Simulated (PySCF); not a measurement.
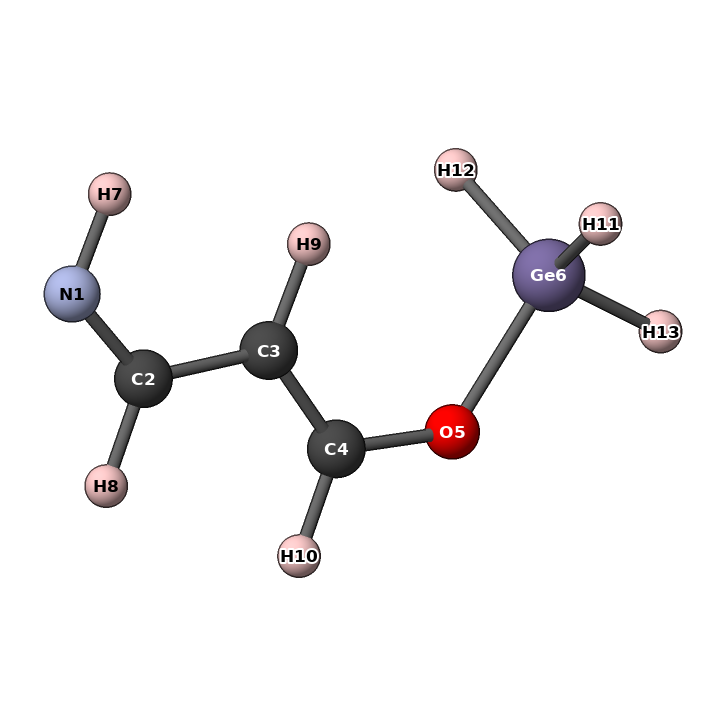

The questions are on isotropic NMR shieldings of the H atoms. The computed structure is the end point of a GFN2-xTB optimisation. No frequency run is at hand to confirm it as a minimum. Level of theory: GIAO PBE0/pcSseg-1 NMR shielding, non-relativistic, gas phase (PySCF 2.14.0).

Give the isotropic NMR shieldings of the H atoms atom by atom.

```tsv
atom	σ (ppm)
H7	21.68
H8	23.85
H9	26.73
H10	24.45
H11	26.67
H12	26.67
H13	26.89
```

The geometry is semi-empirical. Around Ge such bond lengths and angles can be off by a tenth of an ångström or more and by several degrees, and values that hang on the shape move with them.

The PBE0/pcSseg-1 NMR shielding run behind this (13 atoms in its input) took 18 s of wall time on one thread (processor not recorded).
